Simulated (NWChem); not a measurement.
# Geometry relaxation, with input and output: BSiH₂F

The run: geometry relaxation of BSiH₂F, multiplicity 3. Method and program: PW86PBE/SBKJC-VDZ, UKS, core potentials SBKJC-VDZ (NWChem 7.3.0).

The geometry comes from this level: GFN2-xTB.

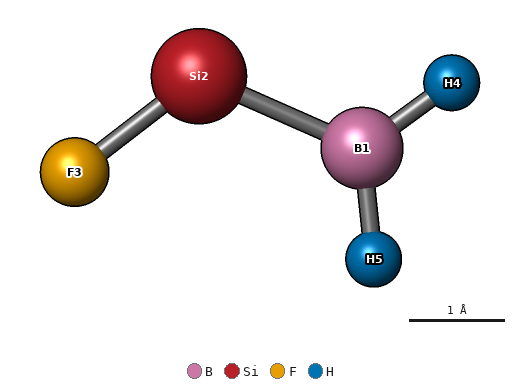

The starting structure (ball-and-stick view, seen at a tilt; atoms are numbered from 1 in the order of the input).

Summary

| quantity | value |
| --- | --- |
| outcome | converged |
| total energy | −31.978435 hartree |
| largest force | 0.040 eV/Å |
| ⟨S²⟩ | 2.003 |
| hardware | 1 thread of INTEL XEON PLATINUM @ 2.30GHz (Emerald Rapids), 24 GiB of memory available, shared host |
| wall time | 83 s |
| peak memory | 0.13 GiB |

Input
```python
from ase import Atoms
from ase.calculators.nwchem import NWChem
from ase.optimize import BFGS

molecule = Atoms(['B', 'Si', 'F', 'H', 'H'], positions=[
    [0.234950, 0.685700, -0.124130],
    [-0.890020, -0.807470, -0.293660],
    [-0.519870, -2.176130, 0.558950],
    [-0.000350, 1.667090, -0.717680],
    [1.175290, 0.630810, 0.576520],
])

calc = NWChem(
    label='bfh2si',
    theory='dft',
    memory='2200 mb',
    basis='SBKJC-VDZ',
    basispar='spherical bse',
    dft={'xc': 'xperdew86 cpbe96', 'mult': '3', 'grid': 'xfine', 'direct': None, 'iterations': '150', 'mulliken': None, 'print': 'low'},
    **{'ecp bse': {'B library': 'SBKJC-VDZ', 'Si library': 'SBKJC-VDZ', 'F library': 'SBKJC-VDZ'}},
)
molecule.calc = calc

opt = BFGS(molecule, trajectory="opt.traj")
done = opt.run(fmax=0.05, steps=30)
print("converged:", done)
print(f"energy = {molecule.get_potential_energy():.6f} eV")
for s, p in zip(molecule.symbols, molecule.positions):
    print(f"{s:2s} {p[0]:11.6f} {p[1]:11.6f} {p[2]:11.6f}")
```

File bfh2si.nwi
```
title "bfh2si"

permanent_dir bfh2si

scratch_dir bfh2si

start bfh2si

geometry units angstrom nocenter noautosym noautoz
  B  2.7614629820028430e-01 7.6143301655531337e-01 -1.2786029266861357e-01
  Si -9.4787728652916714e-01 -8.3015369124476734e-01 -3.2577490439002266e-01
  F  -5.1130084973787349e-01 -2.2576619814359158e+00 6.0040534781492172e-01
  H  -2.8577726760360966e-02 1.7372842252266867e+00 -7.6759060146937175e-01
  H  1.2116100623275496e+00 5.8910237408582811e-01 6.2082201965008488e-01
end

memory 2200 mb

basis spherical bse noprint
   * library SBKJC-VDZ
end

dft
  xc xperdew86 cpbe96
  mult 3
  grid xfine
  direct
  iterations 150
  mulliken
  print low
end
ecp bse
  B library SBKJC-VDZ
  Si library SBKJC-VDZ
  F library SBKJC-VDZ
end

task dft gradient
```

Launched with:
```bash
export ASE_NWCHEM_COMMAND="nwchem PREFIX.nwi > PREFIX.nwo"
python run.py
```

What the program printed
```
Step          Energy          fmax
BFGS:    0     -869.877179        2.551126
BFGS:    1     -870.044176        1.226352
BFGS:    2     -870.146328        0.580524
BFGS:    3     -870.166590        0.372625
BFGS:    4     -870.172054        0.251789
BFGS:    5     -870.174129        0.164848
BFGS:    6     -870.175207        0.143105
BFGS:    7     -870.176354        0.135671
BFGS:    8     -870.177236        0.104360
BFGS:    9     -870.177549        0.039888
converged: True
energy = -870.177549 eV
B     0.276146    0.761433   -0.127860
Si   -0.947877   -0.830154   -0.325775
F    -0.511301   -2.257662    0.600405
H    -0.028578    1.737284   -0.767591
H     1.211610    0.589102    0.620822
```

Trajectory as extended XYZ (Å, eV, eV/Å), 10 frames, from step=0 to step=9
```
5
Properties=species:S:1:pos:R:3:forces:R:3 step=0 energy=-869.87718
B     0.2349    0.6857   -0.1241    0.8230   1.2215   0.0646
Si   -0.8900   -0.8075   -0.2937   -1.7454   0.4636  -1.4545
F    -0.5199   -2.1761    0.5589    0.5491  -2.1220   1.3054
H    -0.0003    1.6671   -0.7177   -0.3234   0.6905  -0.5280
H     1.1753    0.6308    0.5765    0.6968  -0.2537   0.6125
5
Properties=species:S:1:pos:R:3:forces:R:3 step=1 energy=-870.04418
B     0.2467    0.7032   -0.1232    0.5394   0.7750   0.0521
Si   -0.9150   -0.8008   -0.3144   -1.0152  -0.4018  -0.5584
F    -0.5120   -2.2064    0.5776    0.1823  -0.8124   0.4804
H    -0.0050    1.6769   -0.7252   -0.2810   0.6859  -0.4955
H     1.1852    0.6272    0.5853    0.5745  -0.2467   0.5214
5
Properties=species:S:1:pos:R:3:forces:R:3 step=2 energy=-870.14633
B     0.2646    0.7289   -0.1215    0.1300   0.2521  -0.0182
Si   -0.9492   -0.8108   -0.3348   -0.2040  -0.4716   0.0550
F    -0.5051   -2.2361    0.5953   -0.0558  -0.0308  -0.0259
H    -0.0140    1.6986   -0.7409   -0.1731   0.4539  -0.3178
H     1.2037    0.6194    0.6020    0.3029  -0.2035   0.3069
5
Properties=species:S:1:pos:R:3:forces:R:3 step=3 energy=-870.16659
B     0.2725    0.7417   -0.1214    0.0203   0.1065  -0.0346
Si   -0.9638   -0.8214   -0.3408    0.0820  -0.3093   0.1910
F    -0.5038   -2.2471    0.6010   -0.1012   0.1188  -0.1227
H    -0.0199    1.7135   -0.7516   -0.0896   0.2375  -0.1646
H     1.2150    0.6132    0.6128    0.0886  -0.1535   0.1308
5
Properties=species:S:1:pos:R:3:forces:R:3 step=4 energy=-870.17205
B     0.2757    0.7483   -0.1220   -0.0108   0.0545  -0.0342
Si   -0.9676   -0.8293   -0.3401    0.1545  -0.1170   0.1607
F    -0.5048   -2.2498    0.6015   -0.0771   0.0697  -0.0843
H    -0.0235    1.7225   -0.7579   -0.0407   0.1069  -0.0732
H     1.2201    0.6084    0.6186   -0.0260  -0.1141   0.0310
5
Properties=species:S:1:pos:R:3:forces:R:3 step=5 energy=-870.17413
B     0.2767    0.7517   -0.1229   -0.0149   0.0381  -0.0296
Si   -0.9660   -0.8339   -0.3371    0.1378   0.0350   0.0834
F    -0.5065   -2.2499    0.6003   -0.0354  -0.0250  -0.0137
H    -0.0255    1.7275   -0.7615   -0.0143   0.0370  -0.0243
H     1.2213    0.6045    0.6211   -0.0732  -0.0851  -0.0158
5
Properties=species:S:1:pos:R:3:forces:R:3 step=6 energy=-870.17521
B     0.2766    0.7537   -0.1239   -0.0082   0.0373  -0.0239
Si   -0.9622   -0.8351   -0.3338    0.0939   0.1059   0.0212
F    -0.5081   -2.2501    0.5993   -0.0043  -0.0874   0.0354
H    -0.0265    1.7303   -0.7634   -0.0015   0.0080  -0.0029
H     1.2202    0.6012    0.6218   -0.0798  -0.0639  -0.0298
5
Properties=species:S:1:pos:R:3:forces:R:3 step=7 energy=-870.17635
B     0.2761    0.7563   -0.1255    0.0041   0.0382  -0.0147
Si   -0.9560   -0.8343   -0.3297    0.0318   0.1238  -0.0312
F    -0.5099   -2.2517    0.5988    0.0208  -0.1167   0.0660
H    -0.0276    1.7333   -0.7654    0.0099  -0.0085   0.0121
H     1.2173    0.5964    0.6218   -0.0665  -0.0368  -0.0323
5
Properties=species:S:1:pos:R:3:forces:R:3 step=8 energy=-870.17724
B     0.2759    0.7594   -0.1271    0.0117   0.0312  -0.0053
Si   -0.9499   -0.8319   -0.3264   -0.0173   0.0714  -0.0442
F    -0.5112   -2.2550    0.5993    0.0266  -0.0839   0.0561
H    -0.0285    1.7361   -0.7671    0.0177  -0.0080   0.0172
H     1.2136    0.5914    0.6213   -0.0387  -0.0106  -0.0238
5
Properties=species:S:1:pos:R:3:forces:R:3 step=9 energy=-870.17755
B     0.2762    0.7614   -0.1279    0.0053   0.0155  -0.0027
Si   -0.9479   -0.8302   -0.3258   -0.0224   0.0093  -0.0213
F    -0.5113   -2.2577    0.6004    0.0160  -0.0274   0.0242
H    -0.0286    1.7373   -0.7676    0.0185   0.0033   0.0126
H     1.2116    0.5891    0.6208   -0.0174  -0.0007  -0.0128
```

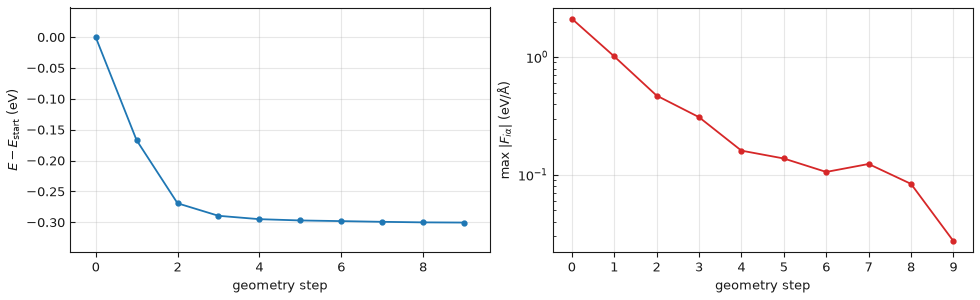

Progress of the relaxation, step by step (steps are counted from 0).

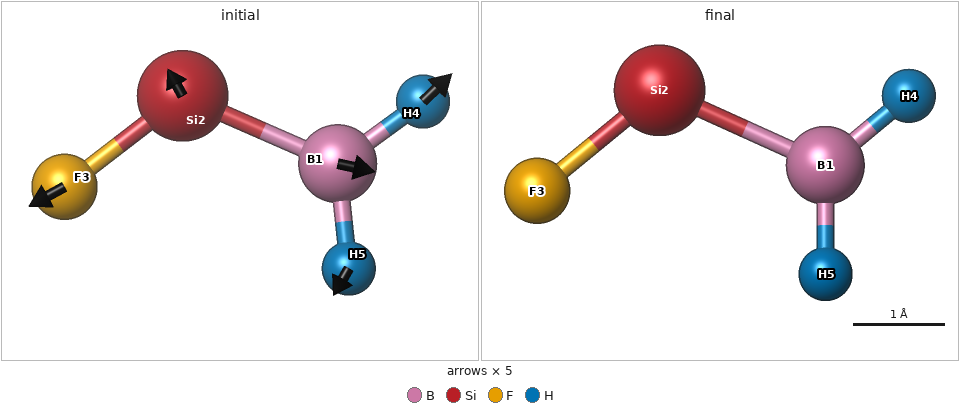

Before (left) and after (right) the relaxation, at one scale (ball-and-stick view, seen on its broad side). The black arrows give the displacements, magnified 5 times. After 9 geometry steps the energy has fallen by 0.300 eV. The largest force component goes from 2.1 to 0.027 eV/Å. The atom that moves furthest after the best rigid fit is F3 (0.092 Å). Largest moves by element: F 0.092 Å, H 0.091 Å, B 0.086 Å, Si 0.070 Å. Among the contacts that change: B1–Si2 1.877 → 2.018 Å, Si2–F3 1.654 → 1.757 Å, B1–H4 1.171 → 1.206 Å. Among the angles that change: H4–B1–H5 120.2° → 129.7°, Si2–B1–H5 119.8° → 114.7°, Si2–B1–H4 120.0° → 115.7°. (Atoms are counted from 1 in the order of the input.)

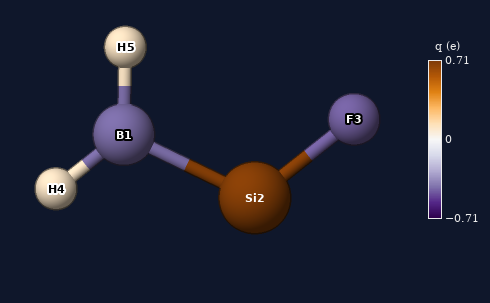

Löwdin charges, as the colour of each atom (ball-and-stick view, seen on its broad side; atoms are numbered from 1 in the order of the input). By element: B −0.43, Si +0.68, F −0.45 and H +0.10 to +0.11 e.
